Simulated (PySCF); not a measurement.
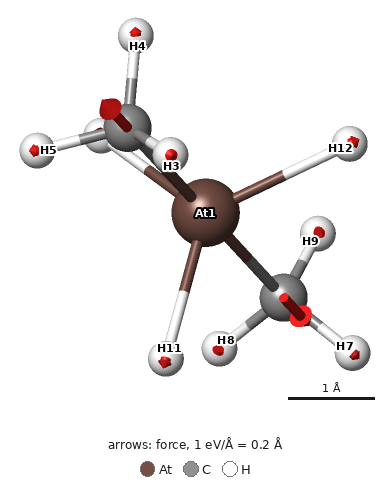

Starting geometry of C2H9At with the computed forces as red arrows. A ball-and-stick model, seen from a free direction.

Method: RKS TPSS, At def2-SVP with ECP60, C def2-SVP, H def2-SVP; non-relativistic Hamiltonian with scalar-relativistic core potentials; density fitting in PySCF 2.14.0. Settings: symmetry kept (D3h).

> Is this structure relaxed? If not, where do the atoms go?

It isn't relaxed: the largest force vector, on C atoms, is 3.61 eV/Å. The final displacements follow the starting forces only in part (cosine between the two patterns 0.67). Over 7 geometry steps the energy falls by 1.357 eV. The largest force component goes from 3.6 to 0.0027 eV/Å. The largest moves after the best rigid fit, 0.36 Å, are those of C atoms. Largest moves by element: C 0.36 Å, H 0.33 Å. At stays in place. Some distances before and after: At–C 2.185 → 2.548 Å, At–H 1.920 → 1.983 Å, C–H 1.090 → 1.102 Å. The run took 33 s on 2 threads of Intel(R) Xeon(R) 6975P-C (Granite Rapids) (shared host), peak memory 1.3 GiB.
